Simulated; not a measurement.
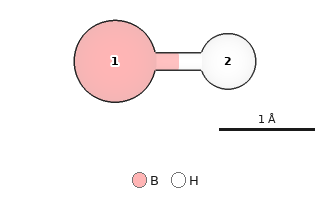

*The structure (ball-and-stick view, seen on its broad side; atoms are numbered from 1 in the order of the input).*

Bond lengths as drawn: B–H 1.20 Å.

Single-point calculation, with input and output: BH

BH, computed with rPW86-PBE/pcseg-1, RKS, dispersion rVV10.

The input
```yaml
crystal:
  periodic: [false, false, false]
  atoms:
    - {symbol: B, position_ang: [-0.194490, 1.442580, -0.138230]}
    - {symbol: H, position_ang: [-0.439110, 1.485130, 1.030750]}
basis:
  gaussian:
    orbitals: pcseg-1.json
    ghost_atoms: [{symbol: Na, position_ang: [0.363380, -0.196300, -1.595070]}, {symbol: K, position_ang: [0.169190, -2.264550, 0.844870]}]
hamiltonian:
  xc: {name: rPW86-PBE}
  dispersion: rvv10
```

Machine: 1 thread of Intel Xeon @ 2.50GHz (Skylake/Cascade Lake), 189 GiB of memory available, shared host.

Command:
```bash
dft run input.yaml --threads 1 --pin off --max-ram 2610MiB --events-out events.jsonl --progress --plain --runs-dir runs
```

What the program printed
```
Functional definition: rPW86-PBE+rVV10
  name "rPW86-PBE+rVV10"
  exchange = rpw86_x
  correlation = pbe_c + rvv10(6.3, 0.0093)
587 factors; their error is unknown
mean field evaluation 1: about -688.6654 eV, gradient 8.7e0 eV
mean field evaluation 2: about -688.9469 eV, gradient 4.1e0 eV
mean field evaluation 4: about -689.0334 eV, gradient 9.6e-2 eV
mean field evaluation 8: about -689.0288 eV, gradient 2.8e-4 eV
mean field -689.02876967 eV, -25.3213402450 hartree, gradient 1.3e-5 eV, S^2 0.000000; 0 other end points of the search recorded, 0 dependent functions left out
reference -689.02889340 eV, -25.3213447917 hartree; 3, 3 occupied and 50, 50 virtual orbitals, 587 factors
Total energy: -689.02889340 eV, -25.3213447917 hartree
```

Summary

| quantity | value |
| --- | --- |
| outcome | converged |
| total energy | −25.321345 hartree |
| basis functions | 53 |
| SCF solution under orbital rotations | stable |
| wall time | 10 s |
| peak memory | 0.21 GiB |
